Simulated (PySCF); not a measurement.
**Si3H5BrO3: core-level calculation**

The run: core-level calculation of Si3H5BrO3, SMILES Br[SiH]1O[SiH2]O[SiH2]O1. Method and program: delta-SCF UKS SCAN, pcX-2 on the ionised atom, pcseg-1 elsewhere, spin-free X2C (PySCF 2.14.0).

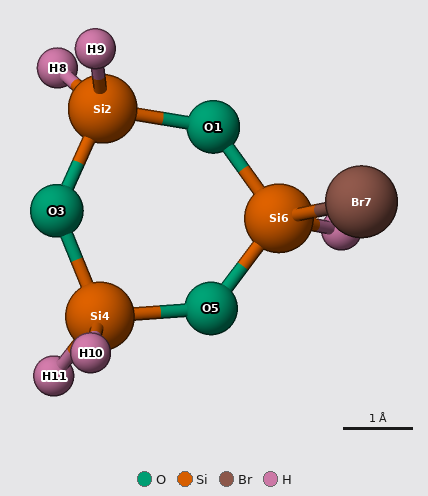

*The structure as given in the input (ball-and-stick view, seen on its broad side; atoms are numbered from 1 in the order of the input).*

**Key numbers**

| quantity | value |
| --- | --- |
| outcome | converged |
| hardware | 1 CPU thread, shared host |
| wall time | 46 s |
| peak memory | 0.68 GiB |

**Input**
```
{"job": {"kind": "xps", "holes": 5}, "charge": 0, "multiplicity": 1}
O     -0.023658    -1.543616     0.115266
Si     1.263992    -0.972908    -0.783137
O      1.031057     0.661789    -0.974064
Si    -0.133240     1.714703    -0.427747
O     -1.239562     0.809501     0.436985
Si    -1.184498    -0.748763     0.978701
Br    -0.622124    -0.750791     3.120354
H      1.250545    -1.643343    -2.106718
H      2.532022    -1.212519    -0.049952
H      0.489539     2.726665     0.461589
H     -0.830647     2.338179    -1.579428
H     -2.494842    -1.406165     0.825705
```

The first line tells a small driver script what to run in PySCF; the rest is the geometry in Å.

Run as:
```bash
OMP_NUM_THREADS=1 python <driver script> task.json out
```

**Output**
```
ground state, core basis on atom 1 (Si), 190 functions
  cycle   1  E = -3697.61259219  |g| = 1.17e+00
  cycle   2  E = -3696.97839955  |g| = 2.15e+00
  cycle   3  E = -3697.86348946  |g| = 1.41e-01
  cycle   4  E = -3697.86788360  |g| = 6.40e-02
  cycle   5  E = -3697.86914863  |g| = 1.40e-02
  cycle   6  E = -3697.86921432  |g| = 4.12e-03
  cycle   7  E = -3697.86921596  |g| = 2.64e-03
  cycle   8  E = -3697.86922130  |g| = 5.17e-04
  cycle   9  E = -3697.86922008  |g| = 7.07e-05
  E(ground) = -3698.08057180 Eh
hole in Si 2p of atom 1
  cycle   1  E = -3693.54761569  |g| = 1.24e+00
[... 49 cycles left out ...]
  cycle   1  E = -3693.53062988  |g| = 1.25e+00
  cycle   2  E = -3692.98335194  |g| = 1.45e+00
  cycle   3  E = -3693.72374937  |g| = 4.50e-01
  cycle   4  E = -3693.85037944  |g| = 1.05e-01
  cycle   5  E = -3693.85631641  |g| = 3.72e-02
  cycle   6  E = -3693.85677804  |g| = 2.17e-02
  cycle   7  E = -3693.85695533  |g| = 5.36e-03
  cycle   8  E = -3693.85696775  |g| = 1.13e-03
  cycle   9  E = -3693.85696505  |g| = 7.65e-04
  cycle  10  E = -3693.85696701  |g| = 2.30e-04
  E(ion) = -3694.07838745 Eh   <S^2> = 0.7517   hole on atom = 1.003   binding energy = 108.985 eV
  2p3/2 = 108.821 eV   2p1/2 = 109.448 eV
```

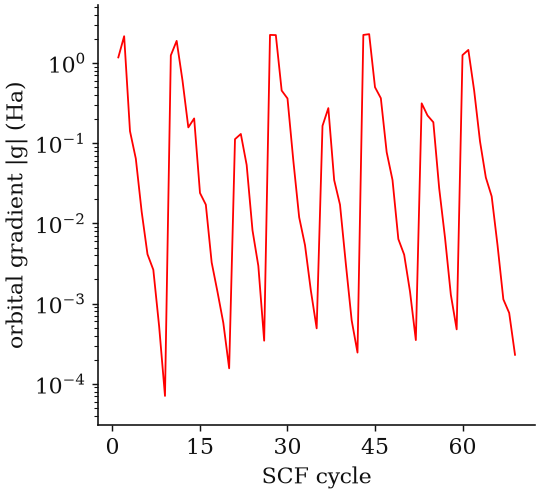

*Convergence of the self-consistent field: orbital gradient |g| against the SCF cycle.*

All cycles printed in the log are drawn one after another.

Hardware: one thread of Arm Neoverse V1. The machine was shared with other jobs.
